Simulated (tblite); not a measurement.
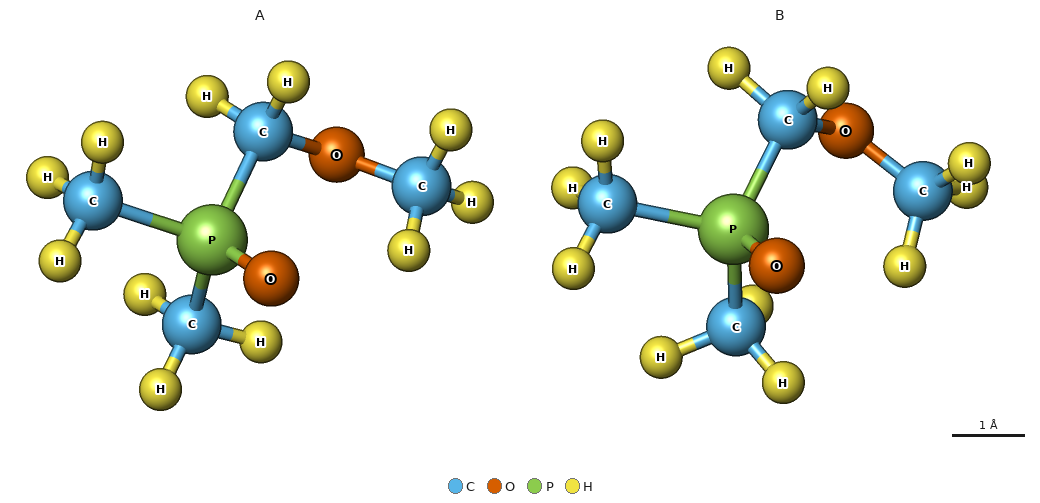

Two geometries of C4H11O2P, drawn at one scale. One is the start of a relaxation, the other its converged end. Style: ball-and-stick. Shown at a tilt.

These are results of tblite 0.8.0, GFN2-xTB geometry optimisation, gas phase, not measurements. 

> Which one is relaxed?

Structure A is the relaxed one. The largest moves after the best rigid fit, 1.23 Å, are those of H atoms. Largest moves by element: H 1.23 Å, C 0.47 Å, O 0.37 Å, P 0.15 Å. Among the contacts that change: C–P 1.799 → 1.868 Å, C–P 1.787 → 1.830 Å, C–O 1.369 → 1.412 Å, C–H 1.127 → 1.088 Å. Among the angles between lasting bonds that change: C–P–C 115.1° → 103.9°, C–P–O 107.1° → 114.1°, C–P–O 106.1° → 112.8°. Groups turn about C–P by about 50°, C–P by about 30°. Over 117 geometry steps the energy falls by 0.572 eV.

Timing: the GFN2-xTB geometry optimisation behind this (18 atoms in its input) took 0.65 s on one thread of AMD EPYC 9R14, with a peak memory of 0.18 GiB. The host was shared, so the time is rough.
